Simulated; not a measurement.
A series of calculations on BH4O2F

### Relaxation

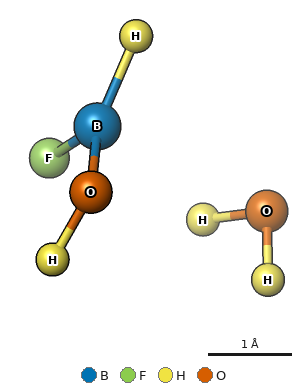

Starting structure of BH4O2F. The picture is a ball-and-stick view, seen from a free direction.

The run was meant to prepare an end point of a later path (reaction) calculation, from a guessed geometry; whether the relaxed structure still is that end point isn't judged here.

Computed with an electronic-structure code, RKS PBE0-D4/cc-pVDZ.

The input:
```yaml
crystal:
  periodic: [false, false, false]
  atoms:
    - { symbol: B, position_ang: [0.064833, -0.327828, -0.062931] }
    - { symbol: F, position_ang: [-0.025098, -0.532064, 1.260662] }
    - { symbol: H, position_ang: [1.131665, -0.134061, -0.578805] }
    - { symbol: O, position_ang: [-1.034762, -0.492031, -0.832531] }
    - { symbol: H, position_ang: [-1.807801, -0.716932, -0.298315] }
    - { symbol: O, position_ang: [-0.267753, 2.132691, 0.729196] }
    - { symbol: H, position_ang: [-1.201951, 2.206455, 0.495686] }
    - { symbol: H, position_ang: [-0.282333, 1.55817, 1.527338] }
basis:
  gaussian: { orbitals: cc-pVDZ }
hamiltonian:
  xc: pbe0
  dispersion: d4
relax:
  f_tol: 0.03
  max_steps: 50
output:
  orbitals: {}
```

Command:
```bash
dft run input.yaml --threads 1 --pin off --max-ram 2048MiB --backend cpu --events-out ev --progress --plain --runs-dir out
```

Question: Predict the outcome.

Answer: Over 8 geometry steps the energy falls by 1.85 kcal/mol. Largest force component: 0.68 eV/Å at the start, 0.028 eV/Å at the end. The atom that moves furthest after the best rigid fit is O6 (0.36 Å). By element the largest moves are O 0.36 Å, H 0.35 Å, B 0.21 Å, F 0.14 Å. Some distances before and after: B1–O6 2.606 → 2.039 Å, B1–F2 1.342 → 1.372 Å, B1–O4 1.352 → 1.375 Å, O6–H8 0.984 → 0.968 Å.

Step by step:

| step | E − E(0), kcal/mol | largest force component, eV/Å |
| --- | --- | --- |
| 0 | 0.00 | 0.6766 |
| 1 | -0.55 | 0.8257 |
| 2 | -0.58 | 1.6148 |
| 3 | -1.27 | 0.7884 |
| 4 | -1.61 | 0.2093 |
| 5 | -1.74 | 0.1253 |
| 6 | -1.79 | 0.3276 |
| 7 | -1.84 | 0.0834 |
| 8 | -1.85 | 0.0281 |

The structure at the end:

```xyz
8

B     0.0337   -0.1321    0.0050
F     0.0206   -0.6688    1.2677
H     1.0846    0.0494   -0.5491
O    -1.1032   -0.2805   -0.7537
H    -1.8060   -0.6885   -0.2323
O    -0.2056    1.7887    0.6457
H    -1.0765    1.9763    0.2679
H    -0.3708    1.6498    1.5892
```

After the run, drawn alike:

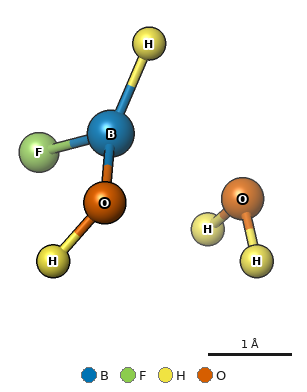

### Relaxation

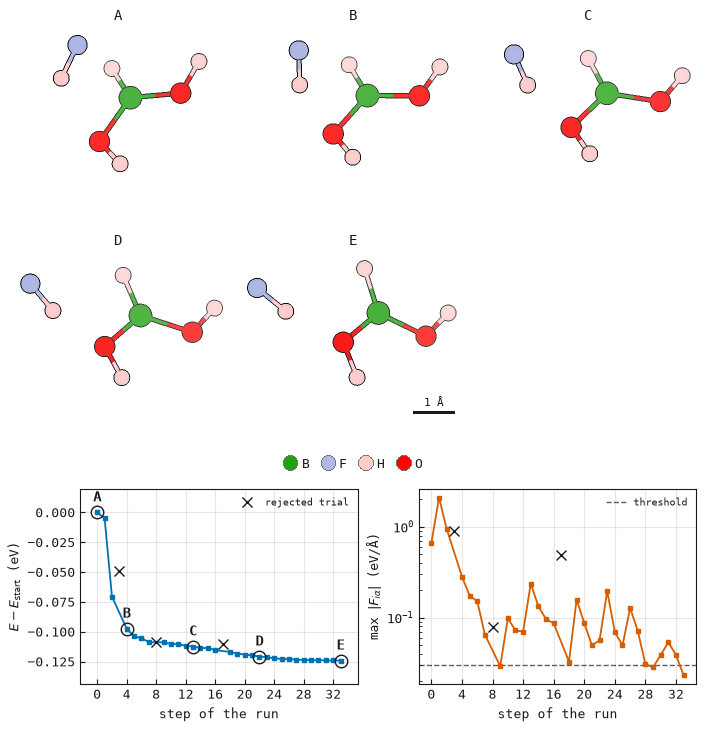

Frames of a relaxation of BH$_{4}$O$_{2}$F, marked on the history of the run. Style: ball-and-stick. Shown from a free direction.

The run was meant to prepare an end point of a later path (reaction) calculation, from a guessed geometry; whether the relaxed structure still is that end point isn't judged here.

Theory: RKS PBE0-D4/cc-pVDZ. (no spin polarisation; force threshold 0.03 eV/Å; at most 50 steps)

Question: Describe the path.

Answer: The atom that moves furthest after the best rigid fit is the F atom (1.45 Å). Largest moves by element: F 1.45 Å, H 1.15 Å, O 0.87 Å, B 0.45 Å. Near-neighbour distances that change, for instance: B–O 1.390 → 1.370 Å, F–H 0.925 → 0.937 Å. Bond angles that change, for instance: B–O–H 109.5° → 112.8°. After 30 accepted moves (33 points after the start) the energy has fallen by 0.124 eV. The largest force component goes from 0.66 to 0.023 eV/Å. The line search rejected the trial steps at points 3, 8, 17 of the run, counted from 0. The forces were under the threshold at step 9 (counted from 0), but the run went on from there. From step 0 to 4: the F atom moves most (0.39 Å), energy −0.097 eV. From step 4 to 13: the F atom moves most (0.51 Å), energy −0.015 eV. From step 13 to 22: the F atom moves most (0.38 Å), energy −0.008 eV. From step 22 to 33: F and H atoms move most (0.31 Å), energy −0.003 eV.

```json
{"step": "0", "E − E(0), eV": "0.0000", "largest force component, eV/Å": "0.6637", "note": ""}
{"step": "1", "E − E(0), eV": "-0.0048", "largest force component, eV/Å": "2.0874", "note": ""}
{"step": "2", "E − E(0), eV": "-0.0705", "largest force component, eV/Å": "0.9441", "note": ""}
{"step": "3", "E − E(0), eV": "-0.0493", "largest force component, eV/Å": "0.8876", "note": "rejected"}
{"step": "4", "E − E(0), eV": "-0.0974", "largest force component, eV/Å": "0.2822", "note": ""}
{"step": "5", "E − E(0), eV": "-0.1039", "largest force component, eV/Å": "0.1742", "note": ""}
{"step": "6", "E − E(0), eV": "-0.1053", "largest force component, eV/Å": "0.1510", "note": ""}
{"step": "7", "E − E(0), eV": "-0.1087", "largest force component, eV/Å": "0.0649", "note": ""}
{"step": "8", "E − E(0), eV": "-0.1087", "largest force component, eV/Å": "0.0795", "note": "rejected"}
{"step": "9", "E − E(0), eV": "-0.1089", "largest force component, eV/Å": "0.0292", "note": ""}
{"step": "10", "E − E(0), eV": "-0.1102", "largest force component, eV/Å": "0.0982", "note": ""}
{"step": "11", "E − E(0), eV": "-0.1104", "largest force component, eV/Å": "0.0722", "note": ""}
{"step": "12", "E − E(0), eV": "-0.1118", "largest force component, eV/Å": "0.0701", "note": ""}
{"step": "14", "E − E(0), eV": "-0.1136", "largest force component, eV/Å": "0.1328", "note": ""}
{"step": "15", "E − E(0), eV": "-0.1136", "largest force component, eV/Å": "0.0960", "note": ""}
{"step": "16", "E − E(0), eV": "-0.1153", "largest force component, eV/Å": "0.0865", "note": ""}
{"step": "17", "E − E(0), eV": "-0.1102", "largest force component, eV/Å": "0.4848", "note": "rejected"}
{"step": "18", "E − E(0), eV": "-0.1169", "largest force component, eV/Å": "0.0328", "note": ""}
{"step": "20", "E − E(0), eV": "-0.1190", "largest force component, eV/Å": "0.0871", "note": ""}
{"step": "21", "E − E(0), eV": "-0.1197", "largest force component, eV/Å": "0.0494", "note": ""}
{"step": "22", "E − E(0), eV": "-0.1208", "largest force component, eV/Å": "0.0563", "note": ""}
{"step": "23", "E − E(0), eV": "-0.1212", "largest force component, eV/Å": "0.1950", "note": ""}
{"step": "25", "E − E(0), eV": "-0.1227", "largest force component, eV/Å": "0.0494", "note": ""}
{"step": "26", "E − E(0), eV": "-0.1227", "largest force component, eV/Å": "0.1275", "note": ""}
{"step": "27", "E − E(0), eV": "-0.1233", "largest force component, eV/Å": "0.0715", "note": ""}
{"step": "28", "E − E(0), eV": "-0.1236", "largest force component, eV/Å": "0.0306", "note": ""}
{"step": "29", "E − E(0), eV": "-0.1236", "largest force component, eV/Å": "0.0284", "note": ""}
{"step": "31", "E − E(0), eV": "-0.1240", "largest force component, eV/Å": "0.0534", "note": ""}
{"step": "32", "E − E(0), eV": "-0.1240", "largest force component, eV/Å": "0.0388", "note": ""}
{"step": "33", "E − E(0), eV": "-0.1241", "largest force component, eV/Å": "0.0231", "note": ""}
```

Limits of the set-up: the start holds two separate molecules, 2.2 Å apart at their closest, whose relative position is a soft coordinate.

### Path

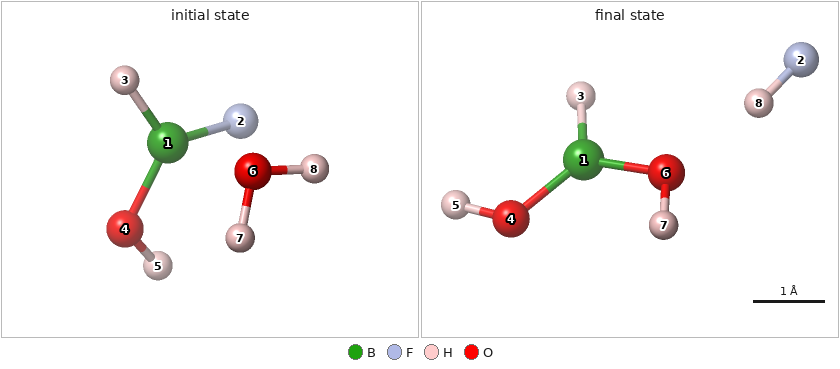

The two relaxed end points of a path for BH4O2F. The picture is a ball-and-stick view, seen from a free direction.

Level of theory: RKS PBE0-D4/cc-pVDZ.

Run with 5 movable images; climbing image; force threshold 0.03 eV/Å; iteration limit 60.

Start:
```xyz
8

B     0.0328   -0.1328    0.0051
F     0.0184   -0.6696    1.2677
H     1.0841    0.0469   -0.5488
O    -1.1042   -0.2793   -0.7540
H    -1.8078   -0.6861   -0.2328
O    -0.2034    1.7883    0.6458
H    -1.0739    1.9774    0.2679
H    -0.3691    1.6496    1.5893
```

End:
```xyz
8

B    -0.5858    0.0792   -0.2223
F     1.2425    1.0025    2.4937
H     0.2757   -0.7454   -0.0620
O    -1.5499    0.0193   -1.1759
H    -1.4774   -0.7690   -1.7238
O    -0.5854    1.1592    0.6207
H    -1.3049    1.7769    0.4372
H     0.5620    1.1715    1.8726
```

> Predict the minimum-energy path and its barrier.

Forward barrier 72.4 kJ/mol, backward barrier 66.7 kJ/mol, with image 2 at the top; the reaction energy is +5.7 kJ/mol. Image 1 lies below both ends, at −0.6 kJ/mol, which points to an intermediate minimum that so few images don't resolve. Breaking: B1–F2 (1.37 → 1.71 at the top → 3.40 Å), O6–H8 (0.97 → 1.21 at the top → 1.70 Å). Forming: B1–O6 (2.04 → 1.52 at the top → 1.37 Å), F2–H8 (2.37 → 1.16 at the top → 0.94 Å). The band converged in 24 iterations. The largest component of the band force went from 9.6 to 0.029 eV/Å. The climbing image converged on the top of the path. Its vibrational analysis gives one imaginary mode (911i cm⁻¹), as a transition state must have.

Energies of the converged images:

```tsv
image	path (Å)	E (kJ/mol)
0	0.00	0.0
1	1.51	-0.6
2	3.02	72.4
3	3.83	11.0
4	4.64	6.9
5	5.46	6.1
6	6.27	5.7
```

The geometry at the top of the path:

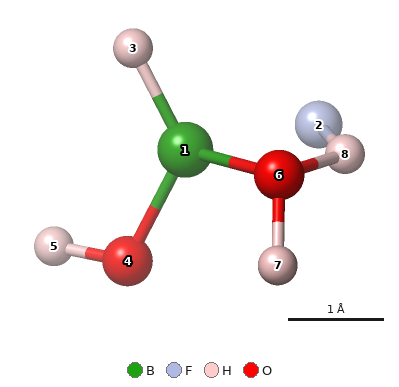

Wall time of the runs: PBE0-D4/cc-pVDZ relaxation (2 runs, 8 atoms), 30 s to 1.7 min each; PBE0-D4/cc-pVDZ vibrational analysis, 1.7 min; PBE0-D4/cc-pVDZ path search (8 atoms), 5.7 min. They ran on one thread of Intel Xeon Platinum 8175M (Skylake/Cascade Lake). Each time covers all that its run computed. The hosts were shared, and the program was a development build.
